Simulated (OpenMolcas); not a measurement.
## Run report: BH₂, single-point calculation (part 1 of 2)

BH₂, multiplicity 2, computed with MRCI/3-21G (OpenMolcas 26.06).

A bond length was changed on purpose from its optimised value.

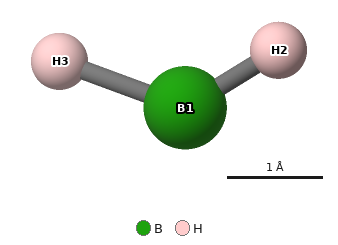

The input geometry (ball-and-stick view, seen at a tilt; atoms are numbered from 1 in the order of the input).

## Input
```
* BH2 MRCI
&GATEWAY
BasLib = $CurrDir
Coord
3
angstrom
B        0.464245      -0.003031       0.258195
H        0.481425       1.148519       0.390535
H       -0.542860      -0.819090      -0.389630
Basis = 3-21G
Group = NoSym
&SEWARD
&RASSCF
FileOrb = $CurrDir/step2.RasOrb
Spin = 2
Nactel = 3 0 0
Inactive = 2
Ras2 = 3
OrbListing = Nothing
OrbAppear = Compact
&MOTRA
LumOrb
Frozen = 1
&GUGA
Electrons = 5
Spin = 2
Inactive = 1
Active = 3
CIAll = 1
&MRCI
SDCI
```

Run on 1 thread of Arm Neoverse V1, 24 GiB of memory available, shared host.

Command:
```bash
export MOLCAS_MEM=1860
pymolcas step5.input > step5.log
```

## Log
```
--- Start Module: gateway ---

                                              &GATEWAY

                       available to each process: 1.9 GB of memory, 1 thread

 Basis Set     1 Label: B.3-21G
 Basis set is read from library:.
 basistype.tbl is not found

 Basis Set     2 Label: H.3-21G
 Basis set is read from library:.
 basistype.tbl is not found

++    Symmetry information:
      ---------------------

                    Character Table for C1

                             E
                    a        1  x, y, xy, Rz, z, xz, Ry, yz, Rx, I
--

++    Basis set information:
      ----------------------

      Basis set label: B.3-21G.........

      Electronic valence basis set:
      ------------------
      Associated Effective Charge   5.000000 au
      Associated Actual Charge      5.000000 au
      Nuclear Model: Point charge

      Shell  nPrim  nBasis  Cartesian Spherical Contaminant
         s       6       3        X
         p       3       2        X

      Basis set label: H.3-21G.........

      Electronic valence basis set:
      ------------------
      Associated Effective Charge   1.000000 au
      Associated Actual Charge      1.000000 au
      Nuclear Model: Point charge

      Shell  nPrim  nBasis  Cartesian Spherical Contaminant
         s       3       2        X
--

++    Molecular structure info:
      -------------------------

                    ************************************************
                    **** Cartesian Coordinates / bohr, angstrom ****
                    ************************************************

     Center  Label                x              y              z                     x              y              z
        1      B1               0.877296      -0.005728       0.487918              0.464245      -0.003031       0.258195
        2      H2               0.909761       2.170386       0.738004              0.481425       1.148519       0.390535
        3      H3              -1.025857      -1.547856      -0.736294             -0.542860      -0.819090      -0.389630

                    ***************************************
                    *    InterNuclear Distances / bohr    *
                    ***************************************

               1 B1            2 H2            3 H3
    1 B1       0.000000
    2 H2       2.190678        0.000000
    3 H3       2.738402        4.443591        0.000000

                    *******************************************
                    *    InterNuclear Distances / angstrom    *
                    *******************************************

               1 B1            2 H2            3 H3
    1 B1       0.000000
    2 H2       1.159257        0.000000
    3 H3       1.449100        2.351447        0.000000

                    **************************************
                    *    Valence Bond Angles / degree    *
                    **************************************
                          Atom centers                 Phi
                      2 H2       1 B1       3 H3       128.37
--

            Nuclear Potential Energy              4.33332437 au

--- Stop Module: gateway /rc=_RC_ALL_IS_WELL_ ---

--- Start Module: seward ---

                                              &SEWARD

                       available to each process: 1.9 GB of memory, 1 thread

               SEWARD will generate:
                  Multipole Moment integrals up to order  2
                  Kinetic Energy integrals
                  Nuclear Attraction integrals (point charge)
                  One-Electron Hamiltonian integrals
                  Velocity integrals
                  Orbital angular momentum around (  0.7325   0.0433   0.4125 )
                  Velocity quadrupole around (  0.7325   0.0433   0.4125 )
                  Two-Electron Repulsion integrals

                   Integrals are discarded if absolute value <: 1.00E-14
                   Integral cutoff threshold is set to       <: 1.00E-16

            Nuclear Potential Energy              4.33332437 au

      Basis set specifications :
      Symmetry species         a
      Basis functions           13

--- Stop Module: seward /rc=_RC_ALL_IS_WELL_ ---

--- Start Module: rasscf ---

                                              &RASSCF

                       available to each process: 1.9 GB of memory, 1 thread

      Header of the ONEINT file:
      --------------------------

      OrdInt status: non-squared

      Cartesian coordinates in angstrom:
      -----------------------------------------------------
      No.  Label        X            Y            Z
      -----------------------------------------------------
       1   B1         0.46424500  -0.00303100   0.25819500
       2   H2         0.48142500   1.14851900   0.39053500
       3   H3        -0.54286000  -0.81909000  -0.38963000
      -----------------------------------------------------
      Nuclear repulsion energy =    4.33332437

++    Wave function specifications:
      -----------------------------

      Number of closed shell electrons           4
      Number of electrons in active shells       3
      Max number of holes in RAS1 space          0
      Max nr of electrons in RAS3 space          0
      Number of inactive orbitals                2
      Number of active orbitals                  3
      Number of secondary orbitals               8
      Spin quantum number                      0.5
      State symmetry                             1
--

++    Orbital specifications:
      -----------------------

      Symmetry species                           1
                                                 a
      Frozen orbitals                            0
      Inactive orbitals                          2
      Active orbitals                            3
      RAS1 orbitals                              0
      RAS2 orbitals                              3
      RAS3 orbitals                              0
      Secondary orbitals                         8
      Deleted orbitals                           0
      Number of basis functions                 13
--

++    CI expansion specifications:
      ----------------------------

      Number of CSFs                             8
      Number of determinants                     9
      Number of root(s) required                 1
      Root chosen for geometry opt.              1
      CI root used                               1

      highest root included in the CI            1
      max. size of the explicit Hamiltonian      8
--

++    Optimization specifications:
      ----------------------------

      RASSCF algorithm: Conventional
      Maximum number of macro iterations       200
      Maximum number of SX iterations          100
      Threshold for RASSCF energy            1.000E-08
      Threshold for max MO rotation          1.000E-01
      Threshold for max BLB element          1.000E-04
      Level shift parameter                  5.000E-01
      Make Quasi-Newton update
--

      The MO-coefficients are taken from the file:
      step2.RasOrb
      Title: RASSCF average (pseudo-natural) orbitals

      Total molecular charge    0.00

      ************************************************************************************************************************
      *                                            Wave function control section                                             *
      ************************************************************************************************************************

                                         RASSCF iterations: Energy and convergence statistics
                                         ----------------------------------------------------

          iter iter root      energy       change     param      element    value   shift minimum  type update hh:mm:ss
 Nr of preliminary CI iterations:   1
        1   1    3    1   -25.58495187    0.00E+00  -2.82E-06    3   7 1  1.06E-06   0.14   0.00    SX    NO    0:00:00
        2   1    2    1   -25.58495187   -6.92E-12  -1.17E-06    2   6 1 -4.85E-07   0.14   0.00    SX    NO    0:00:00
        3   1    2    1   -25.58495187   -1.26E-12  -5.45E-07    2   6 1 -2.42E-07   0.14   0.00    SX    NO    0:00:00
        4   1    2    1   -25.58495187   -3.20E-13  -2.64E-07    2   6 1 -1.23E-07   0.14   0.00    SX    NO    0:00:00
      Convergence after  4 iterations
        5   1    2    1   -25.58495187   -1.78E-14  -2.64E-07    2   6 1 -6.31E-08   0.14   0.00    SX    NO    0:00:00

      ************************************************************************************************************************
                                                      Wave function printout:
                       occupation of active orbitals, and spin coupling of open shells (u,d: Spin up or down)
      ************************************************************************************************************************

      Note: transformation to natural orbitals
      has been made, which may change the order of the CSFs.

      printout of CI-coefficients larger than  0.05 for root  1
      energy=     -25.584952
      conf/sym  111     Coeff  Weight
             1  2u0   0.99640 0.99281
             7  u02   0.05451 0.00297
             8  0u2   0.06485 0.00421

      Natural orbitals and occupation numbers for root  1
      sym 1:   1.988604   0.997041   0.014355

      ************************************************************************************************************************
      *                                                    Final results                                                     *
      ************************************************************************************************************************

++    Final optimization conditions:
      ------------------------------

      Average CI energy                             -25.58495187
      RASSCF energy for state  1                    -25.58495187
      Super-CI energy                                -0.00000000
      RASSCF energy change                           -0.00000000
      Max change in MO coefficients               2.035E-07
      Max non-diagonal density matrix element    -2.639E-07
      Maximum BLB matrix element                 -6.305E-08
      (orbital pair   2,   6 in symmetry   1)
      Norm of electronic gradient            1.190E-07
--

      Final state energy(ies):
      ------------------------

::    RASSCF root number  1 Total energy:    -25.58495187
      Von Neumann Entropy (Root   1) =  0.55997

      Mulliken population analysis for root number:  1
      -----------------------------------------------

++    Molecular charges:
      ------------------

      Mulliken charges per centre
      ---------------------------

                B1      H2      H3
      Total    4.9453  1.0286  1.0261

      N-E      0.0547 -0.0286 -0.0261

      Total electronic charge=    7.000000

      Total            charge=   -0.000000
--

      Expectation values of various properties for root number:  1
      -----------------------------------------------------------

++    Molecular properties:
      ---------------------

      Charge (e):
                      =    0.0000
      Dipole Moment (debye):
      Origin of the operator (angstrom)=    0.3876    0.0229    0.2183
                   X= -3.0921E-02               Y=  4.2764E-01               Z=  2.8374E-02           Total=  4.2969E-01
      Quadrupole Moment (debye*angstrom):
      Origin of the operator (angstrom)=    0.3876    0.0229    0.2183
                  XX= -8.8973E+00              XY=  2.4744E-01              XZ= -1.0083E+00              YY= -9.1176E+00
                  YZ= -8.3788E-02              ZZ= -7.6097E+00
      In traceless form (debye*angstrom)
                  XX= -5.3371E-01              XY=  3.7116E-01              XZ= -1.5125E+00              YY= -8.6405E-01
                  YZ= -1.2568E-01              ZZ=  1.3978E+00
--

      Mulliken spin population analysis for root number:  1
      ---------------------------------------------------

++    Molecular charges:
      ------------------

      Mulliken spin population per centre
      ---------------------------

                B1      H2      H3
      Total    0.9524  0.0174  0.0302

      Total electronic spin=    1.000000
--

      Average orbitals are written to the RASORB file
      Natural orbitals for root   1 are written to the RASORB.1 file
      Spin density orbitals for root   1 are written to the SPDORB.1 file

--- Stop Module: rasscf /rc=_RC_ALL_IS_WELL_ ---

--- Start Module: motra ---

                                               &MOTRA

                       available to each process: 1.9 GB of memory, 1 thread

      *** WARNING: Default frozen orbitals is overwritten by user input.
      *** Default values:   1

      Header of the integral files:

      Header of MO coefficients source file:
      * RASSCF average (pseudo-natural) orbitals

      Cartesian coordinates in angstrom:
      -----------------------------------------------------
      No.  Label        X            Y            Z
      -----------------------------------------------------
       1   B1         0.46424500  -0.00303100   0.25819500
       2   H2         0.48142500   1.14851900   0.39053500
       3   H3        -0.54286000  -0.81909000  -0.38963000
      -----------------------------------------------------
      Nuclear repulsion energy =    4.33332437

      Orbital specifications:
      -----------------------

      Symmetry species:              1
      Number of basis functions:    13
      Frozen orbitals:               1
      Deleted orbitals:              0
      Number of orbitals used:      12

       SYMMETRY  BASIS FUNCTIONS       ORBITALS      INTEGRALS   CPU(SEC)  I/O(SEC)
        1 1 1 1   13  13  13  13    12  12  12  12        3081       0.00      0.00

       TOTAL CPU TIME(SEC)    0.00TOTAL I/O TIME(SEC)    0.00

--- Stop Module: motra /rc=_RC_ALL_IS_WELL_ ---

--- Start Module: guga ---

                                               &GUGA

                       available to each process: 1.9 GB of memory, 1 thread
```

The OpenMolcas run behind this (3 atoms in its input) took 1.9 s on one thread of Arm Neoverse V1. The machine was shared with other jobs.
